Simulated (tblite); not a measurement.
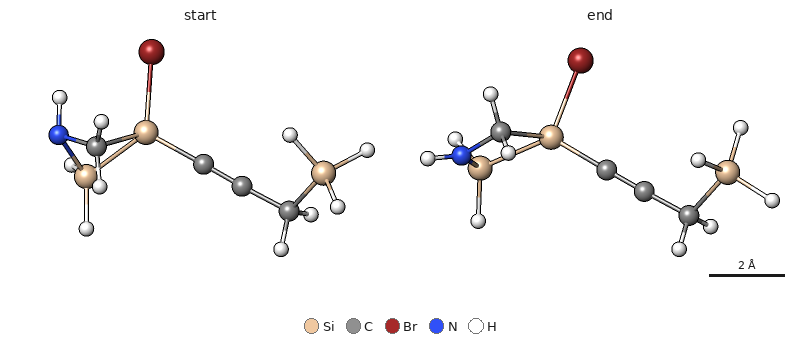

The structure of C4H10BrNSi3 before (left) and after (right) a relaxation, at one scale.

The picture is a ball-and-stick view, seen at a tilt.

The calculation used tblite, GFN2-xTB geometry optimisation, gas phase. 

Question: Summarise the run.

Answer: An H atom moves most after the best rigid fit: 2.02 Å. Largest moves by element: H 2.02 Å, Br 0.86 Å, N 0.56 Å, Si 0.43 Å, C 0.42 Å. Among the contacts that change: C–Si 2.302 → 2.640 Å, Si–Si 2.187 → 2.323 Å, N–Si 1.798 → 1.717 Å, C–Si 1.864 → 1.928 Å. Bond angles that change, for instance: C–N–Si 90.4° → 112.2°, Si–N–H 113.6° → 130.0°, C–Si–Br 116.5° → 103.4°. Among other motions, torsion angles change about C–Si by about 50°, C–Si by about 45°, Si–Si by about 35°. After 152 geometry steps the energy has fallen by 2.233 eV.

Cost: the GFN2-xTB geometry optimisation behind this (19 atoms in its input) took 2.2 s on one thread of Arm Neoverse V1, with a peak memory of 0.18 GiB. The host was shared with other jobs.
